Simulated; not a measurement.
Geometry relaxation, with input and output: MgO2 (part 1 of 2)

The run: geometry relaxation of MgO2 (I4/mcm, 6 atoms in the cell). Method and program: DFT PBE, scalar-relativistic, plane waves, PAW, no spin polarisation.

The structure was built on a prototype by a generator; it need not be a known phase.

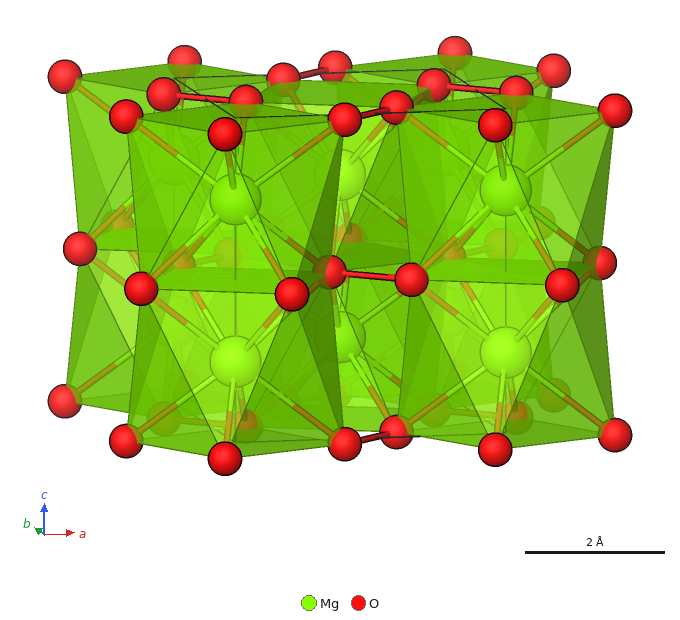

*The starting structure (polyhedral view of the cell 2 times as large as that of the calculation, set on its symmetry axes, seen slightly off an axis; polyhedra are completed across the faces of the cell).*

**Input file**
```yaml
crystal:
  lattice:
    - [-2.0062237411, 2.0062237411, 2.3748565389]
    - [2.0062237411, -2.0062237411, 2.3748565389]
    - [2.0062237411, 2.0062237411, -2.3748565389]
  atoms:
    - { symbol: Mg, position: [0.25, 0.25, 0.0] }
    - { symbol: Mg, position: [0.75, 0.75, 0.0] }
    - { symbol: O, position: [0.1239838488, 0.6239838488, 0.7479676975] }
    - { symbol: O, position: [0.6239838488, 0.8760161512, 0.5] }
    - { symbol: O, position: [0.8760161512, 0.3760161512, 0.2520323025] }
    - { symbol: O, position: [0.3760161512, 0.1239838488, 0.5] }
basis:
  ecutwfc: 420
kpoints:
  mp_grid: { grid: [8, 8, 8] }
hamiltonian:
  xc: pbe
scf:
  occupations: { method: fixed }
output:
  forces: true
  stress: true
  eigenvalues: true
relax:
  adjacent_minimum: "off"
  f_tol: 0.002
  max_steps: 60
  cell: { stress_tol: 0.048, p_target: 96.0 }
```

Hardware: 2 threads of Arm Neoverse V2, 24 GiB of memory available, shared host.

Command:
```bash
dft run input.yaml --threads 2 --pin off --max-ram 5120MiB --backend cpu --events-out ev --progress --plain --runs-dir out
```

**The program's output**
```
Engine: dft, aarch64-unknown-linux-gnu
Pseudopotentials: kind: paw
Pseudopotential: Mg, paw, valence charge 10, recommended cutoff 420 eV (normal), Mg.paw
Pseudopotential: O, paw, valence charge 6, recommended cutoff 420 eV (normal), O.paw
Functional definition: PBE
  parameter kappa = 0.804
  parameter beta = 0.06672455060314922
  exchange = pbe_x(kappa = kappa, mu = beta*pi^2/3)
  correlation = pbe_c(beta = beta)
Crystal: 6 atoms, lattice volume = 38.235 Å³
Basis set: ecut = 420 eV, 739 PW (Γ), exchange–correlation on 50×50×50 points (8 copies of the dense FFT grid, shifted against one another)
Bands: 28, of which v1, the nominal top of the filled ones, is band 22 counted from 1 (21 counted from 0)
Symmetry: 16 space group operations
Space group: I4/mcm (ITA 140), of the structure as read, at distance tolerance 3.4e-5 Å
k-points: 59 of 512
Non-local potential: Mg, projectors of the file, l = 0: 3, l = 1: 2, l = 2: 1
Non-local potential: O, projectors of the file, l = 0: 2, l = 1: 2, l = 2: 1
PAW form: soft (Blöchl's): semilocal exchange-correlation on the pseudo side does not see the compensation charge
PAW one-centre angular grid: Mg, 110 points (default); XC on 64 Gauss nodes
PAW one-centre angular grid: O, 110 points (default); XC on 64 Gauss nodes
Initial density: superposition of atomic densities (neutral atoms: chi_scale 0, normalization atom), corrected by the library's trained network
Initial wavefunctions: pseudopotential atomic-orbital guess
Functional: x = pbe(κ = 0.804, μ = 0.2195149727645171), c = pbe(β = 0.06672455060314922)
SCF iter   1: F=—  HF=-6112.759954 eV  |F-HF|=—  |Δ(HF+E_count)|=         —  Δρ=9.88e-3  dr2=2.26e-2  ethr=1.77e-3  ⟨swp⟩=4.8  Hψ=6405  notcnv=0  defer=235
preconditioner: auto → none  [insulator: Δε(μ)=3.796 eV  Ē_g=19.183 eV  n_scr=14 (ndim 8)  ℏωp=31.8 eV  f_vac=0.000  ε∞_Penn≈3.7]
SCF iter   2: F=—  HF=-6112.756164 eV  |F-HF|=—  |Δ(HF+E_count)|=   3.79e-3  Δρ=3.20e-3  dr2=1.64e-3  ethr=5.13e-5  ⟨swp⟩=2.4  Hψ=3136  notcnv=0  defer=236
SCF iter   3: F=—  HF=-6112.756755 eV  |F-HF|=—  |Δ(HF+E_count)|=   5.91e-4  Δρ=1.48e-3  dr2=3.38e-4  ethr=3.73e-6  ⟨swp⟩=2.1  Hψ=2300  notcnv=0  defer=236
SCF iter   4: F=—  HF=-6112.757035 eV  |F-HF|=—  |Δ(HF+E_count)|=   2.80e-4  Δρ=1.24e-4  dr2=1.90e-6  ethr=7.69e-7  ⟨swp⟩=2.2  Hψ=2426  notcnv=0  defer=236
SCF iter   5: F=—  HF=-6112.757061 eV  |F-HF|=—  |Δ(HF+E_count)|=   2.55e-5  Δρ=3.18e-5  dr2=9.88e-8  ethr=4.32e-9  ⟨swp⟩=2.0  Hψ=2778  notcnv=0  defer=103
SCF iter   6: F=-6112.757061 eV  HF=-6112.757061 eV  |F-HF|=8.00e-11  |Δ(HF+E_count)|=   1.42e-7  Δρ=1.89e-6  dr2=6.02e-10  ethr=2.25e-10  ⟨swp⟩=7.3  Hψ=7601  notcnv=0
SCF 1 converged in 6 iterations: F = -6112.757061 eV  dr2 = 6.02e-10
  greatest PAW one-centre occupation: 1.000 electrons in one spin orbital (limit 2), on the Mg atom at site 1 (counted from 0), in its partial waves of l = 1
relax step   1: F+E_penalty+E_count = -6112.75706097 eV  Δ(F+E_penalty+E_count) = +0.000e0 eV  max|allowed force component| = 4.656e-3 eV/Å  Δτ_max = 0.0000 Å  P = +96.160 GPa  Ω = 38.235 Å³  (6 SCF iters, dr2 threshold 1.00e-7 eV, accepted)
Crystal: 6 atoms, lattice volume = 38.241 Å³
Initial density: handed on by an earlier stage of this run
Initial wavefunctions: those handed on with the density
iter 1 solved again at ethr=2.61e-9 eV; its pass at ethr=3.10e-3 eV (dr2=1.15e-6 eV) is discarded
SCF iter   1: F=—  HF=-6112.761125 eV  |F-HF|=—  |Δ(HF+E_count)|=         —  Δρ=1.00e-4  dr2=1.15e-6  ethr=2.61e-9  ⟨swp⟩=2.0  Hψ=6953  notcnv=0  defer=77
preconditioner: auto → none  [insulator: Δε(μ)=3.813 eV  Ē_g=19.214 eV  n_scr=14 (ndim 8)  ℏωp=31.8 eV  f_vac=0.000  ε∞_Penn≈3.7]
SCF iter   2: F=-6112.761147 eV  HF=-6112.761147 eV  |F-HF|=1.56e-8  |Δ(HF+E_count)|=   2.17e-5  Δρ=3.79e-5  dr2=1.00e-7  ethr=3.64e-10  ⟨swp⟩=5.3  Hψ=7767  notcnv=0
SCF 2 converged in 2 iterations: F = -6112.761147 eV  dr2 = 1.00e-7
relax step   2: F+E_penalty+E_count = -6112.76114680 eV  Δ(F+E_penalty+E_count) = -4.086e-3 eV  max|allowed force component| = 3.258e-3 eV/Å  Δτ_max = 0.0001 Å  P = +96.053 GPa  Ω = 38.241 Å³  energy of the carried Pulay correction = -5.266e-5 eV  (2 SCF iters, dr2 threshold 1.60e-7 eV, accepted)
Crystal: 6 atoms, lattice volume = 38.245 Å³
iter 1 solved again at ethr=1.59e-9 eV; its pass at ethr=3.10e-3 eV (dr2=7.00e-7 eV) is discarded
SCF iter   1: F=—  HF=-6112.763404 eV  |F-HF|=—  |Δ(HF+E_count)|=         —  Δρ=9.63e-5  dr2=7.27e-7  ethr=1.59e-9  ⟨swp⟩=2.0  Hψ=6886  notcnv=0  defer=1
preconditioner: auto → none  [insulator: Δε(μ)=3.814 eV  Ē_g=19.213 eV  n_scr=14 (ndim 8)  ℏωp=31.8 eV  f_vac=0.000  ε∞_Penn≈3.7]
SCF iter   2: F=—  HF=-6112.763426 eV  |F-HF|=—  |Δ(HF+E_count)|=   2.19e-5  Δρ=4.12e-5  dr2=9.98e-8  ethr=1.59e-9  ⟨swp⟩=2.0  Hψ=1930  notcnv=0  defer=1
SCF iter   3: F=-6112.763426 eV  HF=-6112.763426 eV  |F-HF|=1.75e-9  |Δ(HF+E_count)|=   3.81e-8  Δρ=8.63e-6  dr2=4.61e-9  ethr=2.95e-11  ⟨swp⟩=5.0  Hψ=8090  notcnv=0
SCF 3 converged in 3 iterations: F = -6112.763426 eV  dr2 = 4.61e-9
relax step   3: F+E_penalty+E_count = -6112.76342567 eV  Δ(F+E_penalty+E_count) = -2.279e-3 eV  max|allowed force component| = 1.018e-3 eV/Å  Δτ_max = 0.0001 Å  P = +95.999 GPa  Ω = 38.245 Å³  energy of the carried Pulay correction = -8.210e-5 eV  (3 SCF iters, dr2 threshold 1.30e-8 eV, accepted)
Initial wavefunctions: pseudopotential atomic-orbital guess (no wavefunctions were taken with the density)
iter 1 solved again at ethr=4.64e-8 eV; its pass at ethr=3.10e-3 eV (dr2=2.04e-5 eV) is discarded
SCF iter   1: F=—  HF=-6112.763402 eV  |F-HF|=—  |Δ(HF+E_count)|=         —  Δρ=9.65e-6  dr2=5.41e-9  ethr=4.64e-8  ⟨swp⟩=3.1  Hψ=10991  notcnv=0  defer=236
preconditioner: auto → none  [insulator: Δε(μ)=3.814 eV  Ē_g=19.214 eV  n_scr=14 (ndim 8)  ℏωp=31.8 eV  f_vac=0.000  ε∞_Penn≈3.7]
SCF iter   2: F=—  HF=-6112.763424 eV  |F-HF|=—  |Δ(HF+E_count)|=   2.18e-5  Δρ=4.48e-6  dr2=1.09e-9  ethr=1.23e-11  ⟨swp⟩=3.0  Hψ=3387  notcnv=0  defer=232
SCF iter   3: F=—  HF=-6112.763424 eV  |F-HF|=—  |Δ(HF+E_count)|=   1.31e-9  Δρ=9.05e-7  dr2=7.74e-11  ethr=2.49e-12  ⟨swp⟩=2.9  Hψ=2807  notcnv=0  defer=232
SCF iter   4: F=-6112.763424 eV  HF=-6112.763424 eV  |F-HF|=9.09e-13  |Δ(HF+E_count)|=  2.64e-11  Δρ=1.28e-7  dr2=2.21e-12  ethr=1.00e-12  ⟨swp⟩=8.9  Hψ=7461  notcnv=0
SCF 4 converged in 4 iterations: F = -6112.763424 eV  dr2 = 2.21e-12
relax step   4: F+E_penalty+E_count = -6112.76342352 eV  Δ(F+E_penalty+E_count) = +2.142e-6 eV  max|allowed force component| = 1.016e-3 eV/Å  Δτ_max = 0.0000 Å  P = +96.001 GPa  Ω = 38.245 Å³  stress off target by 2.74e-1 GPa  SCF on the basis re-selected at this cell (its energy is not comparable with the rows above)  (4 SCF iters)
basis re-selected at this cell: Δ(F+E_penalty+E_count) = +2.142e-6 eV, ΔP = +0.003 GPa vs the last step (what re-selecting the basis moved, of the pressure what is left beyond the Pulay correction that the steps carried, after the strain that the cell walked since its last selection, with what the two solves' SCF thresholds leave and, on support functions, any second-order correction that the steps lacked; it is no measure of the basis error at this ecutwfc). This SCF's stress stands 2.74e-1 GPa from its target on what of the cell is left free (relax.cell.stress_tol is 4.80e-2 GPa) and its largest allowed force component is 1.02e-3 eV/Å (relax.f_tol is 2.00e-3 eV/Å): not within both, so this SCF does not close the relaxation
iter 1 solved again at ethr=1.71e-9 eV; its pass at ethr=3.10e-3 eV (dr2=7.52e-7 eV) is discarded
SCF iter   1: F=—  HF=-6112.763498 eV  |F-HF|=—  |Δ(HF+E_count)|=         —  Δρ=9.80e-5  dr2=8.49e-7  ethr=1.71e-9  ⟨swp⟩=3.1  Hψ=7817  notcnv=0  defer=93
SCF iter   2: F=-6112.763521 eV  HF=-6112.763520 eV  |F-HF|=4.48e-8  |Δ(HF+E_count)|=   2.20e-5  Δρ=4.22e-5  dr2=1.10e-7  ethr=4.26e-10  ⟨swp⟩=5.9  Hψ=7842  notcnv=0
SCF 5 converged in 2 iterations: F = -6112.763521 eV  dr2 = 1.10e-7
relax step   5: F+E_penalty+E_count = -6112.76352051 eV  Δ(F+E_penalty+E_count) = -9.699e-5 eV  max|allowed force component| = 3.061e-4 eV/Å  Δτ_max = 0.0001 Å  P = +96.031 GPa  Ω = 38.245 Å³  energy of the carried Pulay correction = -3.488e-5 eV  (2 SCF iters, dr2 threshold 1.88e-7 eV, accepted)
Crystal: 6 atoms, lattice volume = 38.248 Å³
iter 1 solved again at ethr=3.65e-10 eV; its pass at ethr=3.10e-3 eV (dr2=1.61e-7 eV) is discarded
SCF iter   1: F=—  HF=-6112.765080 eV  |F-HF|=—  |Δ(HF+E_count)|=         —  Δρ=5.12e-5  dr2=1.73e-7  ethr=3.65e-10  ⟨swp⟩=2.1  Hψ=6940  notcnv=0
preconditioner: auto → none  [insulator: Δε(μ)=3.814 eV  Ē_g=19.212 eV  n_scr=14 (ndim 8)  ℏωp=31.8 eV  f_vac=0.000  ε∞_Penn≈3.7]
SCF iter   2: F=—  HF=-6112.765102 eV  |F-HF|=—  |Δ(HF+E_count)|=   2.21e-5  Δρ=2.49e-5  dr2=3.95e-8  ethr=3.65e-10  ⟨swp⟩=2.3  Hψ=2013  notcnv=0
SCF iter   3: F=-6112.765102 eV  HF=-6112.765102 eV  |F-HF|=1.32e-10  |Δ(HF+E_count)|=   2.49e-8  Δρ=1.46e-6  dr2=3.91e-10  ethr=2.16e-11  ⟨swp⟩=6.0  Hψ=6720  notcnv=0
SCF 6 converged in 3 iterations: F = -6112.765102 eV  dr2 = 3.91e-10
relax step   6: F+E_penalty+E_count = -6112.76510201 eV  Δ(F+E_penalty+E_count) = -1.581e-3 eV  max|allowed force component| = 9.613e-6 eV/Å  Δτ_max = 0.0000 Å  P = +96.001 GPa  Ω = 38.248 Å³  energy of the carried Pulay correction = -6.018e-5 eV  (3 SCF iters, dr2 threshold 9.48e-9 eV, accepted)
iter 1 solved again at ethr=4.54e-8 eV; its pass at ethr=3.10e-3 eV (dr2=2.00e-5 eV) is discarded
SCF iter   1: F=—  HF=-6112.765192 eV  |F-HF|=—  |Δ(HF+E_count)|=         —  Δρ=3.56e-5  dr2=1.18e-8  ethr=4.54e-8  ⟨swp⟩=3.1  Hψ=10992  notcnv=0  defer=236
SCF iter   2: F=—  HF=-6112.765214 eV  |F-HF|=—  |Δ(HF+E_count)|=   2.28e-5  Δρ=1.78e-5  dr2=2.91e-9  ethr=2.69e-11  ⟨swp⟩=2.2  Hψ=2879  notcnv=0  defer=232
SCF iter   3: F=—  HF=-6112.765215 eV  |F-HF|=—  |Δ(HF+E_count)|=   5.16e-7  Δρ=8.39e-7  dr2=1.16e-10  ethr=6.62e-12  ⟨swp⟩=2.8  Hψ=3016  notcnv=0  defer=232
SCF iter   4: F=-6112.765215 eV  HF=-6112.765215 eV  |F-HF|=1.36e-11  |Δ(HF+E_count)|=  1.65e-10  Δρ=2.00e-7  dr2=4.00e-12  ethr=1.00e-12  ⟨swp⟩=9.4  Hψ=7924  notcnv=0
SCF 7 converged in 4 iterations: F = -6112.765215 eV  dr2 = 4.00e-12
relax step   7: F+E_penalty+E_count = -6112.76521492 eV  Δ(F+E_penalty+E_count) = -1.129e-4 eV  max|allowed force component| = 5.687e-6 eV/Å  Δτ_max = 0.0000 Å  P = +96.003 GPa  Ω = 38.248 Å³  stress off target by 1.17e-2 GPa  SCF on the basis re-selected at this cell (its energy is not comparable with the rows above)  (4 SCF iters)
```

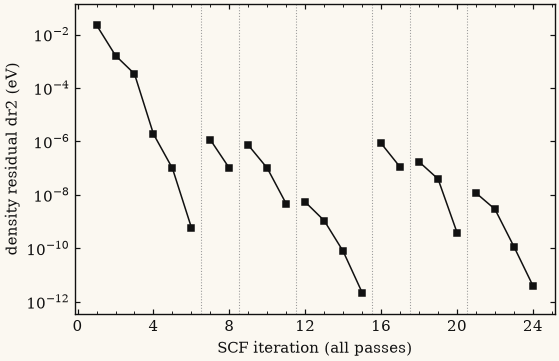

*Convergence of the self-consistent field: density residual dr2 against the SCF iteration. The dotted lines part the SCF passes of the relaxation: geometry steps, rejected trials and re-solves on a re-selected basis.*

The 7 passes take 2 to 6 iterations each, 24 in all.

Time and hardware: the PBE cell relaxation behind this (6 atoms in its input) took 10 s on 2 threads of Arm Neoverse V2. The machine was shared with other jobs. The program was a development build.
